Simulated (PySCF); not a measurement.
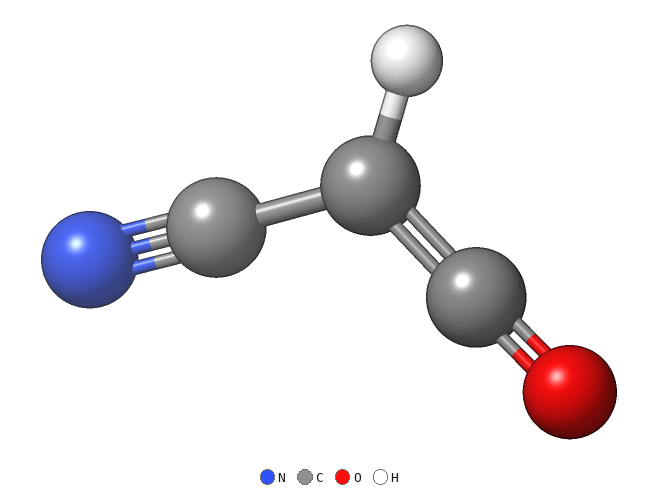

The geometry was computed by an optimisation with PBE0-D3(BJ)/def2-TZVP. No frequency run is at hand to confirm it as a minimum. Program: PySCF 2.14.0.

Compare HOMO–LUMO gap (eV), dipole (D), HOMO energy (eV) at these levels: B97-2/pcSseg-2; KT3/pcSseg-2; PBE0/pcSseg-2; WP04/pcSseg-2 in chloroform (IEF-PCM); ωB97X-D/pcSseg-2; ωB97X-D/pcSseg-2 in chloroform (IEF-PCM).

```tsv
level	HOMO–LUMO gap (eV)	dipole (D)	HOMO energy (eV)
B97-2/pcSseg-2	5.37	3.72	−7.67
KT3/pcSseg-2	3.47	3.62	−6.77
PBE0/pcSseg-2	5.70	3.74	−7.92
WP04/pcSseg-2 in chloroform (IEF-PCM)	4.68	4.44	−8.94
ωB97X-D/pcSseg-2	9.38	3.75	−9.70
ωB97X-D/pcSseg-2 in chloroform (IEF-PCM)	9.55	4.61	−9.52
```

Timing: 6 timed runs behind this (inputs of 6 atoms) took 18 to 26 s of wall time each (median 22 s), on one thread of Arm Neoverse N1. The hosts were shared with other jobs, which can slow a run.
